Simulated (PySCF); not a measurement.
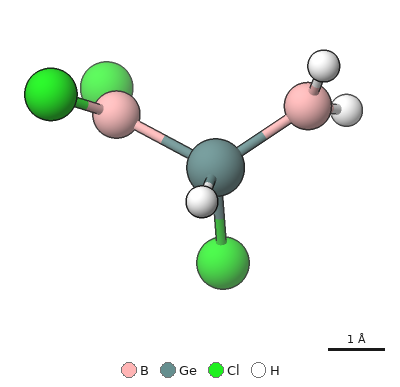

Starting structure of B2GeH3Cl3. The picture is a ball-and-stick view, seen face on.

The start comes from GFN2-xTB. Its atoms were then displaced at random by about 0.01 Å.

Computed with PBE0-D3(BJ)/def2-SVP geometry optimisation, gas phase in PySCF.

```xyz
9

B    -1.7576   -0.0875    0.5087
Ge   -0.0387    0.6131   -0.2468
Cl   -0.1941    0.8615   -2.3781
B     1.6527   -0.5964    0.0431
Cl    2.9018   -0.1385    1.0479
Cl    1.6724   -2.1176   -0.7200
H    -2.5221   -0.6458   -0.1668
H    -2.0054    0.0746    1.6307
H     0.3488    2.0194    0.2476
```

### Predict the outcome.

Cl5 moves most after the best rigid fit: 1.08 Å. By element the largest moves are Cl 1.08 Å, H 0.45 Å, B 0.17 Å, Ge 0.16 Å. Some distances before and after: B4–Cl5 1.667 → 1.748 Å, B1–Ge2 2.004 → 2.051 Å, B1–H8 1.160 → 1.207 Å, B1–H7 1.163 → 1.205 Å. Bond angles that change, for instance: Ge2–B4–Cl6 117.5° → 122.5°, Ge2–B4–Cl5 121.9° → 117.8°, B1–Ge2–H9 114.5° → 110.5°. Among other motions, groups turn about Ge2–B4 by about 50°, B1–Ge2 by about 20°. The energy falls by 5.95 kcal/mol in 15 geometry steps.

The structure at the end:

```xyz
9

B    -1.7088    0.0172    0.6277
Ge   -0.0283    0.5781   -0.4060
Cl   -0.3610    0.4917   -2.5595
B     1.6106   -0.6163    0.0197
Cl    2.1859   -0.6528    1.6703
Cl    2.4041   -1.5765   -1.1902
H    -2.7178   -0.3103    0.0573
H    -1.6665    0.0076    1.8342
H     0.3395    2.0444   -0.0874
```

The end point in the same view:

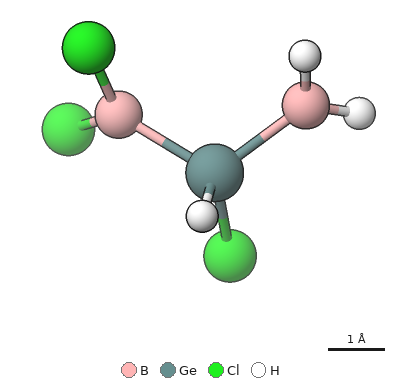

Run time: the PBE0-D3(BJ)/def2-SVP geometry optimisation behind this (9 atoms in its input) took 2.3 min (wall time) on one thread of Arm Neoverse V1, with a peak memory of 0.55 GiB. The host was shared, so the time is rough.
